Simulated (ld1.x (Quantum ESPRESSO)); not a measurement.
# An ultrasoft potential for Yb, from input to tests, part 2 of 2

Do these settings give a usable potential? It is generated, then checked for transferability, scattering, ghosts and hardness.

ld1.x (Quantum ESPRESSO) 7.5; PBE, scalar-relativistic. The steps go on from the part before.

## Step 3: Configuration tests

The input, Yb.test.in:

```
 &input
   title='Yb', zed=70., rel=1, dft='PBE', iswitch=2,
   config='[Xe] 4f14 5d0 6s1.75 6p0.25'
 /
 &test
   file_pseudo='Yb.UPF', nconf=8,
   configts(1)='4f14 5s2 5p6 5d0 6s1.75 6p0.25',
   configts(2)='4f14 5s2 5p6 5d0 6s2 6p0',
   configts(3)='4f14 5s2 5p6 5d0 6s1 6p0',
   configts(4)='4f14 5s2 5p6 5d0 6s0 6p0',
   configts(5)='4f14 5s2 5p6 5d0.5 6s1.5 6p0',
   configts(6)='4f12 5s2 5p6 5d0 6s0 6p0',
   configts(7)='4f14 5s2 5p6 5d1 6s0 6p0',
   configts(8)='4f14 5s2 5p6 5d0 6s1 6p1'
 /
```

Run with:

```bash
$ ld1.x < Yb.test.in > Yb.test.out
```

Yb.test.out, the pseudopotential blocks, each with the warnings that came before it:

```text
     ---------------------- Testing the pseudopotential ----------------------

     Yb
     scalar relativistic calculation

     atomic number is 70.00   valence charge is 24.00
     dft =PBE   lsd =0 sic =0 latt =0  beta=0.20 tr2=1.0E-14
     mesh =1269 r(mesh) =  99.63413 xmin = -7.00 dx = 0.01250

     n l     nl             e AE (Ry)        e PS (Ry)    De AE-PS (Ry)
     4 3     4F   1(14.00)       -0.25182       -0.25179       -0.00003
     1 0     5S   1( 2.00)       -4.06832       -4.06830       -0.00003
     2 1     5P   1( 6.00)       -2.04678       -2.04676       -0.00002
     3 2     5D   1( 0.00)       -0.06969       -0.06968       -0.00001
     2 0     6S   1( 1.75)       -0.30602       -0.30601       -0.00001
     3 1     6P   1( 0.25)       -0.09539       -0.09539       -0.00000

     eps = 4.9E-15  iter = 14

     Etot =  -28119.566015 Ry,  -14059.783007 Ha, -382586.185950 eV
     Etotps =  -490.505670 Ry,    -245.252835 Ha,   -6673.669624 eV

     Ekin =      86.925672 Ry,      43.462836 Ha,    1182.684017 eV
     Encl =    -985.146344 Ry,    -492.573172 Ha,  -13403.598834 eV
     Ehrt =     478.815568 Ry,     239.407784 Ha,    6514.617683 eV
     Ecxc =     -44.712046 Ry,     -22.356023 Ha,    -608.338376 eV
     (Ecc =      -0.234662 Ry,      -0.117331 Ha,      -3.192746 eV)
     Epseu=     -26.388521 Ry,     -13.194260 Ha,    -359.034115 eV

     ---------------------- End of pseudopotential test ----------------------

     ---------------------- Testing the pseudopotential ----------------------

     Yb
     [...]
     n l     nl             e AE (Ry)        e PS (Ry)    De AE-PS (Ry)
     4 3     4F   1(14.00)       -0.22136       -0.22071       -0.00065
     1 0     5S   1( 2.00)       -4.03678       -4.03702        0.00024
     2 1     5P   1( 6.00)       -2.01541       -2.01572        0.00031
     3 2     5D   1( 0.00)       -0.04894       -0.04908        0.00015
     2 0     6S   1( 2.00)       -0.28800       -0.28804        0.00004
     3 1     6P   1( 0.00)       -0.08127       -0.08130        0.00003

     eps = 3.1E-15  iter = 12

     Etot =  -28119.618122 Ry,  -14059.809061 Ha, -382586.894904 eV
     Etotps =  -490.557810 Ry,    -245.278905 Ha,   -6674.379028 eV
     dEtot_ae =      -0.052107 Ry
     dEtot_ps =      -0.052140 Ry,   Delta E=       0.000033 Ry

     [...]
     ---------------------- End of pseudopotential test ----------------------

     ---------------------- Testing the pseudopotential ----------------------

     Yb
     [...]
     n l     nl             e AE (Ry)        e PS (Ry)    De AE-PS (Ry)
     4 3     4F   1(14.00)       -0.71593       -0.71792        0.00199
     1 0     5S   1( 2.00)       -4.53711       -4.53750        0.00039
     2 1     5P   1( 6.00)       -2.51482       -2.51487        0.00006
     3 2     5D   1( 0.00)       -0.47471       -0.47419       -0.00052
     2 0     6S   1( 1.00)       -0.68165       -0.68147       -0.00018
     3 1     6P   1( 0.00)       -0.40642       -0.40643        0.00001

     eps = 6.3E-15  iter = 15

     Etot =  -28119.138079 Ry,  -14059.569039 Ha, -382580.363581 eV
     Etotps =  -490.077623 Ry,    -245.038811 Ha,   -6667.845740 eV
     dEtot_ae =       0.427936 Ry
     dEtot_ps =       0.428048 Ry,   Delta E=      -0.000111 Ry

     [...]
     ---------------------- End of pseudopotential test ----------------------

     ---------------------- Testing the pseudopotential ----------------------

     Yb
     [...]
     n l     nl             e AE (Ry)        e PS (Ry)    De AE-PS (Ry)
     4 3     4F   1(14.00)       -1.29606       -1.30197        0.00591  !
     1 0     5S   1( 2.00)       -5.12455       -5.12564        0.00109
     2 1     5P   1( 6.00)       -3.09810       -3.09836        0.00025
     3 2     5D   1( 0.00)       -0.98342       -0.98204       -0.00138
     2 0     6S   1( 0.00)       -1.12126       -1.12087       -0.00039
     3 1     6P   1( 0.00)       -0.76823       -0.76848        0.00025

     eps = 1.5E-16  iter = 11

     Etot =  -28118.238053 Ry,  -14059.119027 Ha, -382568.118113 eV
     Etotps =  -489.177464 Ry,    -244.588732 Ha,   -6655.598455 eV
     dEtot_ae =       1.327962 Ry
     dEtot_ps =       1.328206 Ry,   Delta E=      -0.000245 Ry

     [...]
     ---------------------- End of pseudopotential test ----------------------

     ---------------------- Testing the pseudopotential ----------------------

     Yb
     [...]
     n l     nl             e AE (Ry)        e PS (Ry)    De AE-PS (Ry)
     4 3     4F   1(14.00)       -0.21011       -0.20824       -0.00187
     1 0     5S   1( 2.00)       -4.02288       -4.02200       -0.00087
     2 1     5P   1( 6.00)       -2.00351       -2.00295       -0.00056
     3 2     5D   1( 0.50)       -0.04912       -0.04925        0.00014
     2 0     6S   1( 1.50)       -0.28889       -0.28899        0.00010
     3 1     6P   1( 0.00)       -0.08650       -0.08639       -0.00011

     eps = 5.9E-15  iter = 13

     Etot =  -28119.498494 Ry,  -14059.749247 Ha, -382585.267282 eV
     Etotps =  -490.438114 Ry,    -245.219057 Ha,   -6672.750480 eV
     dEtot_ae =       0.067521 Ry
     dEtot_ps =       0.067556 Ry,   Delta E=      -0.000035 Ry

     [...]
     ---------------------- End of pseudopotential test ----------------------

     Warning: n=1, l=0 expected 0 nodes, found 1
     Warning: n=2, l=1 expected 0 nodes, found 1
     Warning: n=3, l=2 expected 0 nodes, found 1
     Warning: n=4, l=3 expected 0 nodes, found 1
     ---------------------- Testing the pseudopotential ----------------------

     Yb
     [...]
     n l     nl             e AE (Ry)        e PS (Ry)    De AE-PS (Ry)
     4 3     4F   1(12.00)       -4.20091       -3.87749       -0.32341  !
     1 0     5S   1( 2.00)       -7.60991       -7.48466       -0.12525  !
     2 1     5P   1( 6.00)       -5.40993       -5.35000       -0.05993  !
     3 2     5D   1( 0.00)       -2.82914       -2.85809        0.02894  !
     2 0     6S   1( 0.00)       -2.52617       -2.52019       -0.00598  !
     3 1     6P   1( 0.00)       -1.97182       -1.90927       -0.06255  !

     eps = 1.6E-15  iter = 49

     Etot =  -28112.872967 Ry,  -14056.436484 Ha, -382495.122397 eV
     Etotps =  -484.102570 Ry,    -242.051285 Ha,   -6586.551003 eV
     dEtot_ae =       6.693048 Ry
     dEtot_ps =       6.403101 Ry,   Delta E=       0.289947 Ry

     [...]
     ---------------------- End of pseudopotential test ----------------------

     ---------------------- Testing the pseudopotential ----------------------

     Yb
     [...]
     n l     nl             e AE (Ry)        e PS (Ry)    De AE-PS (Ry)
     4 3     4F   1(14.00)       -0.61339       -0.61186       -0.00152
     1 0     5S   1( 2.00)       -4.42611       -4.42369       -0.00242
     2 1     5P   1( 6.00)       -2.41061       -2.40875       -0.00186
     3 2     5D   1( 1.00)       -0.41262       -0.41298        0.00036
     2 0     6S   1( 0.00)       -0.63741       -0.63851        0.00110
     3 1     6P   1( 0.00)       -0.37818       -0.37838        0.00020

     eps = 7.8E-15  iter = 17

     Etot =  -28118.921872 Ry,  -14059.460936 Ha, -382577.421942 eV
     Etotps =  -489.860562 Ry,    -244.930281 Ha,   -6664.892475 eV
     dEtot_ae =       0.644143 Ry
     dEtot_ps =       0.645109 Ry,   Delta E=      -0.000966 Ry

     [...]
     ---------------------- End of pseudopotential test ----------------------

     ---------------------- Testing the pseudopotential ----------------------

     Yb
     [...]
     n l     nl             e AE (Ry)        e PS (Ry)    De AE-PS (Ry)
     4 3     4F   1(14.00)       -0.33766       -0.33977        0.00210
     1 0     5S   1( 2.00)       -4.15744       -4.15653       -0.00092
     2 1     5P   1( 6.00)       -2.13514       -2.13402       -0.00112
     3 2     5D   1( 0.00)       -0.12793       -0.12735       -0.00058
     2 0     6S   1( 1.00)       -0.35422       -0.35412       -0.00010
     3 1     6P   1( 1.00)       -0.13168       -0.13163       -0.00006

     eps = 6.2E-15  iter = 12

     Etot =  -28119.403492 Ry,  -14059.701746 Ha, -382583.974716 eV
     Etotps =  -490.343090 Ry,    -245.171545 Ha,   -6671.457614 eV
     dEtot_ae =       0.162523 Ry
     dEtot_ps =       0.162580 Ry,   Delta E=      -0.000057 Ry

     [...]
     ---------------------- End of pseudopotential test ----------------------
```

Energies count from the reference configuration 4f14 5s2 5p6 5d0 6s1.75 6p0.25; the error is all-electron less pseudo. A star marks tests that logged a warning.

```tsv
valence configuration	charge	ΔE all-electron (eV)	error AE − PS (meV)
4f14 5s2 5p6 5d0 6s2 6p0	0	-0.709	+0.4
4f14 5s2 5p6 5d0 6s1 6p0	+1	5.822	-1.5
4f14 5s2 5p6 5d0 6s0 6p0	+2	18.068	-3.3
4f14 5s2 5p6 5d0.5 6s1.5 6p0	0	0.919	-0.5
4f12 5s2 5p6 5d0 6s0 6p0 *	+4	91.064	+3945
4f14 5s2 5p6 5d1 6s0 6p0	+1	8.764	-13
4f14 5s2 5p6 5d0 6s1 6p1	0	2.211	-0.8
```

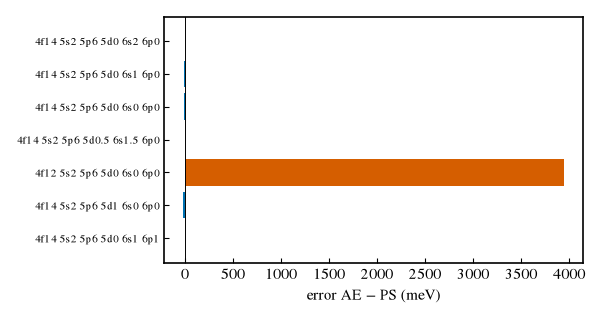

Error of the potential in each test configuration.

## Step 4: Scattering by logarithmic derivatives

Taken from the files of the generation run. The phase is arctan(r·u′/u) with u = r·R, unwrapped, with energies in Ry. A pole is an energy at which the radial function vanishes at the test radius. The pseudo phase is shifted by a multiple of π to meet the all-electron one at the reference energy. Levels narrower than the energy grid can be missing from the poles. The last column is the largest difference on the grid between −1 and +1 Ry.

| channel | radius (bohr) | reference (Ry) | poles AE | poles PS | window around the reference with phases within 0.05 rad (Ry) | largest difference near zero (rad) |
| --- | --- | --- | --- | --- | --- | --- |
| s | 4.57 | -0.31 | 0.05, 2.58 | 0.05, 2.56 | below 4.0 | 0.001 |
| p | 4.57 | -0.10 | -2.05, 0.63, 3.39 | -2.05, 0.63, 3.36 | below 4.7 | 0.000 |
| d | 4.57 | -0.07 | 0.09, 1.81, 4.86 | 0.10, 1.81 | below 0.7 | 0.060 |
| f | 4.57 | -0.25 | -0.25, 1.49, 3.76 | -0.25, 1.49, 3.78 | below 5.0 | 0.000 |

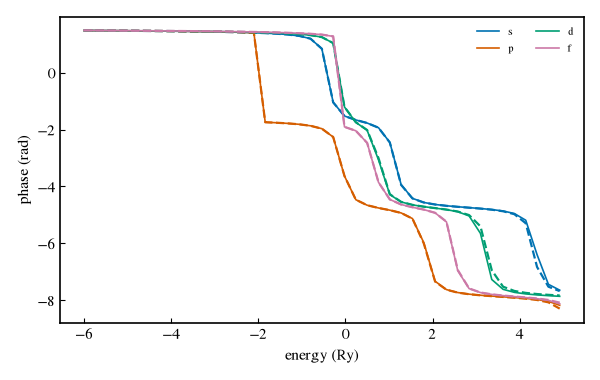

Phases by channel: all-electron solid, pseudo dashed.

## Step 5: Plane-wave convergence, by spherical Bessel functions

A separate test, outside the generator: the pseudo-atom's Hamiltonian at the reference potential is diagonalised in spherical Bessel functions j_l(qr) that vanish at 20 bohr, with q² up to the cutoff.

All-electron valence levels (Ry): 5s -4.0683, 6s -0.3060, 5p -2.0468, 6p -0.0954, 5d -0.0697, 4f -0.2518. The lowest levels of each channel (Ry) by cutoff; the last column sums, over occupied levels, occupation times the distance from the level at 400 Ry. A positive value at high cutoff is not a bound level.

| cutoff (Ry) | s #1 | s #2 | p #1 | p #2 | d #1 | f #1 | Σ f·Δε (mRy) |
| --- | --- | --- | --- | --- | --- | --- | --- |
| 8 | -4.0623 | -0.2645 | -1.9419 | -0.0810 | -0.0696 | 0.0843 | 5423.1 |
| 15 | -4.0679 | -0.3004 | -2.0439 | -0.0909 | -0.0697 | 0.0843 | 4734.4 |
| 21 | -4.0683 | -0.3058 | -2.0464 | -0.0939 | -0.0697 | 0.0843 | 4708.7 |
| 35 | -4.0683 | -0.3060 | -2.0468 | -0.0953 | -0.0697 | 0.0837 | 4697.7 |
| 45 | -4.0683 | -0.3060 | -2.0468 | -0.0953 | -0.0697 | -0.1421 | 1537.2 |
| 60 | -4.0683 | -0.3060 | -2.0468 | -0.0953 | -0.0697 | -0.2398 | 168.5 |
| 80 | -4.0683 | -0.3060 | -2.0468 | -0.0953 | -0.0697 | -0.2506 | 17.4 |
| 100 | -4.0683 | -0.3060 | -2.0468 | -0.0953 | -0.0697 | -0.2514 | 6.6 |
| 110 | -4.0683 | -0.3060 | -2.0468 | -0.0953 | -0.0697 | -0.2516 | 2.8 |
| 140 | -4.0683 | -0.3060 | -2.0468 | -0.0953 | -0.0697 | -0.2517 | 1.7 |
| 160 | -4.0683 | -0.3060 | -2.0468 | -0.0953 | -0.0697 | -0.2518 | 0.6 |
| 200 | -4.0683 | -0.3060 | -2.0468 | -0.0953 | -0.0697 | -0.2518 | 0.3 |
| 400 | -4.0683 | -0.3060 | -2.0468 | -0.0953 | -0.0697 | -0.2518 | 0.0 |

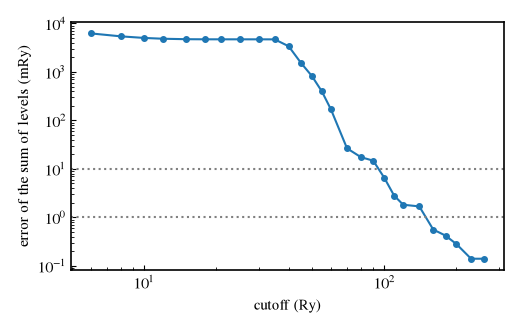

Occupation-weighted error of the valence levels against the cutoff; the dotted lines mark 10 and 1 mRy.

The sum stays within 10 mRy from 100 Ry and within 1 mRy from 160 Ry. The sum leaves out empty levels, which can need more. Ghost test: no level below the all-electron spectrum of its channel (s, p, d, f tested).

## Step 6: Summary of results

The summary covers parts 1 to 2.

| quantity | value |
| --- | --- |
| cutoffs for 10 and 1 mRy, occupied levels | 100 Ry and 160 Ry |
| bound ghosts | none found |
| largest test error (AE − PS) | +3945 meV, for 4f12 5s2 5p6 5d0 6s0 6p0 (this test logged a warning) |
| largest phase difference near zero energy, channels read | 0.060 rad |
| lowest eigenvalue of the overlap (Bessel basis) | 0.076 (s) |
| density cutoff estimated by the generator | 385 Ry |

What this shows: The worst unpolarised test, 4f12 5s2 5p6 5d0 6s0 6p0, is off by 3945 meV on 91.1 eV; by total energies transferability rates as poor. That test lies far up in energy; among those under 40 eV, nearer to bonding, the largest error is 13 meV. By its cutoff, 100 Ry for the looser tolerance, it is hard. The slowest occupied level is 4f: taken alone it needs 100 Ry to come within 1 mRy, against 25 Ry for 6p. No bound ghost shows below the valence levels. Near zero energy the largest phase difference among the channels read is 0.06 rad, in the d channel. All of this concerns the isolated atom, not yet a solid.

The calculation behind this needed 3.6 s on one thread of Arm Neoverse V1. The machine was shared with other jobs.
